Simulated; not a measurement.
## Geometry relaxation of Ni

The run: geometry relaxation of Ni (1 atom in the cell). Method and program: DFT, LDA, plane waves, PAW.

The structure was built on a prototype by a generator; it need not be a known phase.

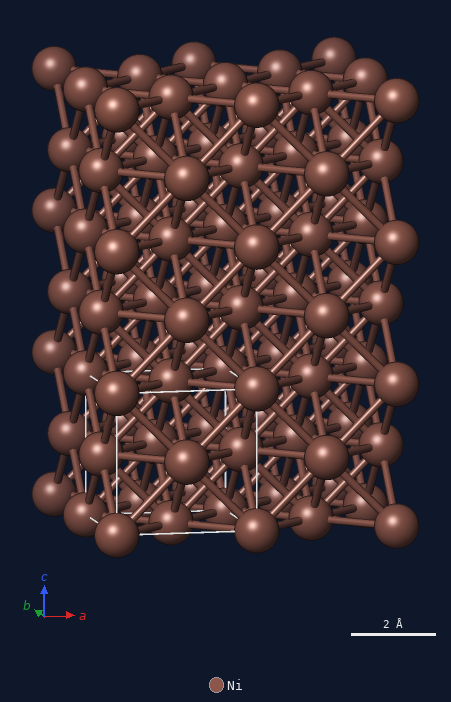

*The structure as given in the input (ball-and-stick view of the cell 4 times as large as that of the calculation, set on its symmetry axes, repeated 2 × 2 × 3, seen slightly off an axis). An atom can appear more than once, as a periodic image.*

Near neighbours in the periodic cell (some may lie outside the picture): Ni has 12 Ni at 2.42 Å.

### Input
```yaml
crystal:
  lattice:
    - [0.0, 1.712480242, 1.712480242]
    - [1.712480242, 0.0, 1.712480242]
    - [1.712480242, 1.712480242, 0.0]
  atoms:
    - { symbol: Ni, position: [0.0, 0.0, 0.0], spin: 1.0 }
magnetization:
  spin_polarizeds: true
kpoints:
  mp_grid: { grid: [21, 21, 21] }
scf:
  occupations: { method: fermi_dirac, width: 0.05 }
  max_iter: 60
hamiltonian:
  xc: lda
  pseudopotentials: { kind: paw }
output:
  forces: true
  stress: true
relax:
  f_tol: 0.005
  max_steps: 40
  cell: {}
```

Run as:
```bash
dft run input.yaml --threads 1 --pin off --max-ram 3072MiB --backend cpu --events-out ev --progress --plain --runs-dir out
```

### What the program printed
```
Error: YAML parse error: error: line 9 column 3: unknown field `spin_polarizeds`, expected one of spin_polarized, noncollinear, spin_orbit, initial_magnetization, per_species, retry_lost_moments, magnetic_field, spin_locking, spin_spiral
  --> <input>:9:3
   |
 7 |     - { symbol: Ni, position: [0.0, 0.0, 0.0], spin: 1.0 }
 8 | magnetization:
 9 |   spin_polarizeds: true
   |   ^ unknown field `spin_polarizeds`, expected one of spin_polarized, noncollinear, spin_orbit, initial_magnetization, per_species, retry_lost_moments, magnetic_field, spin_locking, spin_spiral
10 | kpoints:
11 |   mp_grid: { grid: [21, 21, 21] }
   |
```

### What the run reported

| quantity | value |
| --- | --- |
| outcome | refused by the program |
| space group (tolerance 0.01 Å) | Fm-3m (225) |
| hardware | 1 thread of Arm Neoverse V1, 112 GiB of memory available, shared host |

### What went wrong

A setting was made wrong on purpose: a misspelt key (`magnetization.spin_polarized`). The program refused the input: “YAML parse error: error: line 9 column 3: unknown field `spin_polarizeds`, expected one of spin_polarized, noncollinear, spin_orbit, initial_magnetization, per_species, retry_lost_moments, magnetic_field, spin_locking, spin_spiral --> <input>:9:3 | 7 | - { symbol: Ni, position: [0.0, 0.0, 0.0], spin: 1.0 } 8 | …”

Cost: the run behind this lasted 0.02 s of wall time on one thread of Arm Neoverse V1. The machine was shared, and the program was a development build.
